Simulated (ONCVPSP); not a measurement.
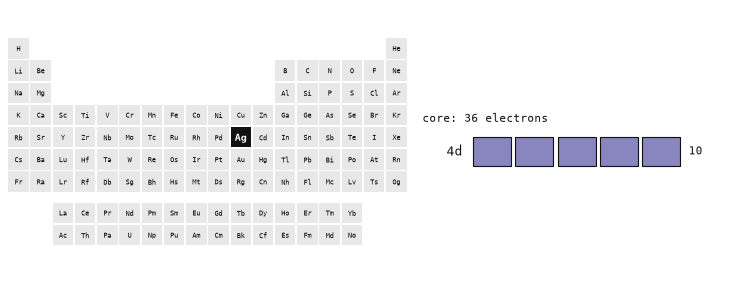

**Figure 1.** Left, the place of silver in the periodic table; right, the valence shells of the reference configuration: a box for each of the 2l + 1 orbitals, shaded by the share of the shell that is filled, with the electron count at the right.

# Run report: Ag, pseudopotential generation

- system: silver (Ag, Z = 47), core [Kr], reference valence 4d10 (an ion of charge +1), valence charge 11.
- method: ONCV potential, LDA (Perdew-Zunger), scalar-relativistic, made with ONCVPSP 4.0.1

**The input**
```
# ATOM AND REFERENCE CONFIGURATION
# atsym  z   nc   nv     iexc    psfile
  Ag 47.00    8    1        3      upf
#
#   n    l    f
    1    0    2.00
    2    0    2.00
    2    1    6.00
    3    0    2.00
    3    1    6.00
    3    2   10.00
    4    0    2.00
    4    1    6.00
    4    2   10.00
#
# PSEUDOPOTENTIAL AND OPTIMIZATION
# lmax
    2
#
#   l,   rc,      ep,       ncon, nbas, qcut
    0    1.55    0.24    4    8    3.30
    1    1.60    0.41    3    6    5.50
    2    1.55    0.00    5    9   12.20
#
# LOCAL POTENTIAL
# lloc, lpopt,  rc(5),   dvloc0
    4    5    1.20    2.00
#
# VANDERBILT-KLEINMAN-BYLANDER PROJECTORs
# l, nproj, debl
    0    2    0.80
    1    2    2.80
    2    2    3.40
#
# MODEL CORE CHARGE
# icmod, fcfact, rcfact
    1    0.50    0.00
#
# LOG DERIVATIVE ANALYSIS
# epsh1, epsh2, depsh
   -2.00    5.00    0.02
#
# OUTPUT GRID
# rlmax, drl
    6.00    0.01
#
# TEST CONFIGURATIONS
# ncnf
    4
# nvcnf
#   n    l    f
    2
    4    2   10.00
    5    0    1.00
#
    1
    4    2    9.00
#
    1
    4    2    8.00
#
    3
    4    2    9.00
    5    0    1.00
    5    1    1.00
#
```

Hardware: 1 CPU thread, shared host.

Command:
```bash
oncvpsp.x < Ag.dat > Ag.out
```

**The program's output (extracts)**
```
ONCVPSP  (Optimized Norm-Conservinng Vanderbilt PSeudopotential)
scalar-relativistic version 4.0.1

#   n    l    f        energy (Ha)
    1    0    2.00    -9.3002499E+02
    2    0    2.00    -1.3722185E+02
    2    1    6.00    -1.2319657E+02
    3    0    2.00    -2.5385147E+01
    3    1    6.00    -2.0778316E+01
    3    2   10.00    -1.3489873E+01
    4    0    2.00    -3.7986317E+00
    4    1    6.00    -2.4616553E+00
    4    2   10.00    -5.8502069E-01

Reference configufation results
  iterations    24
  all-electron total energy (Ha)   -5.31083489D+03

Begin loop to  construct optimized pseudo wave functions
and semi-local pseudopoentials for all angular momenta

   Wellstate for l =  0  n =  6
     eigenvalue =   0.2400
     asymptotic potential =   0.7400
     half-point radius =  5.3298

   Wellstate for l =  0  n =  6
     eigenvalue =   1.0400
     asymptotic potential =   1.5400
     half-point radius =  3.2368

Calculating optimized projector #   1

 for l=   0

    Fraction of norm inside rc  0.048476
    Optimizing pswf for qcut=   3.29 a_B^-1,  ecut=   5.40 Ha

optimize: ERROR ps0norm > uunorm, code will stop
```

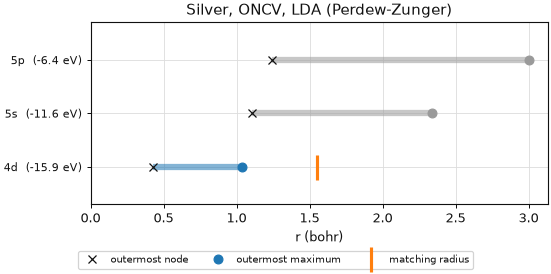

**Figure 2.** Outer shells of the all-electron reference atom: each bar runs from the outermost node (or the nucleus) to the outermost maximum of u(r); the tick is the radius chosen for the pseudo-wave. Shells without a tick have no pseudo-wave of their own. Levels, nodes and maxima are from ld1.x, scalar-relativistic.

- Radii against the shells: 4d: 1.55 bohr, outside the maximum.

**Outcome**

- outcome: ended with an error

**Diagnosis**

The generator stopped with the message “optimize: ERROR ps0norm > uunorm, code will stop”. In words: the continuity conditions at rc already need more norm inside rc than the all-electron wave has, so norm conservation cannot be met. It was at work on the s channel when it stopped.

Cost: the ONCVPSP run behind this lasted 0.33 s of wall time on one thread (processor not recorded).
